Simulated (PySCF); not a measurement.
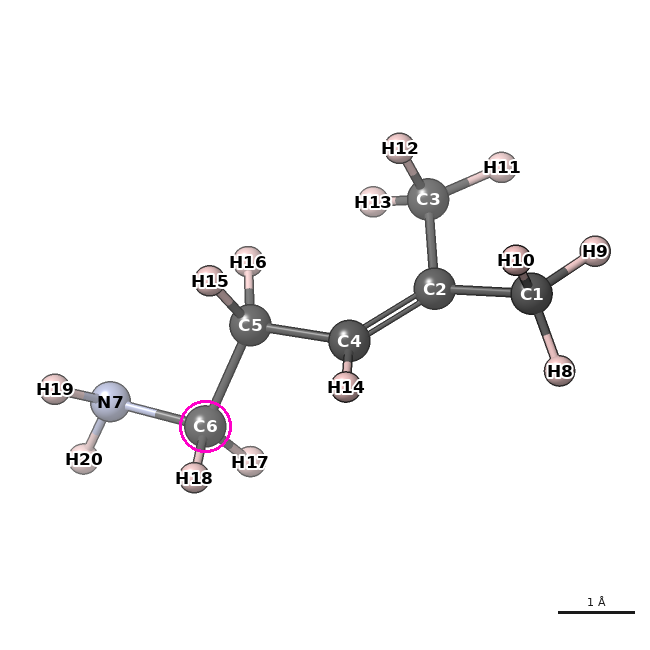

Orthographic view. Depth is shown by fading: the farther an atom, the more it takes the colour of the background. Geometry: a frame of a GFN2-xTB molecular-dynamics simulation, not a minimum.

Question: Name the neighbours of the circled atom.

Answer: The circled atom is C6; it is bonded to C5, N7, H17, H18.

Question: Of C4 and H14, which is nearer the viewer?

Answer: H14; the bond to C4 points away from the viewer, so it looks shorter than its 1.06 Å.

Question: Which atom is nearest the viewer?

Answer: H10, 2.0 Å in front of the mean position.

Question: What is the shortest path along bonds from the circled atom to C3?

Answer: C6–C5–C4–C2–C3, 4 bonds; through space the two are 4.22 Å apart.

Time and hardware: the PBE0/pcSseg-1 NMR shielding run behind this (20 atoms in its input) took 68 s of wall time on one thread (processor not recorded).
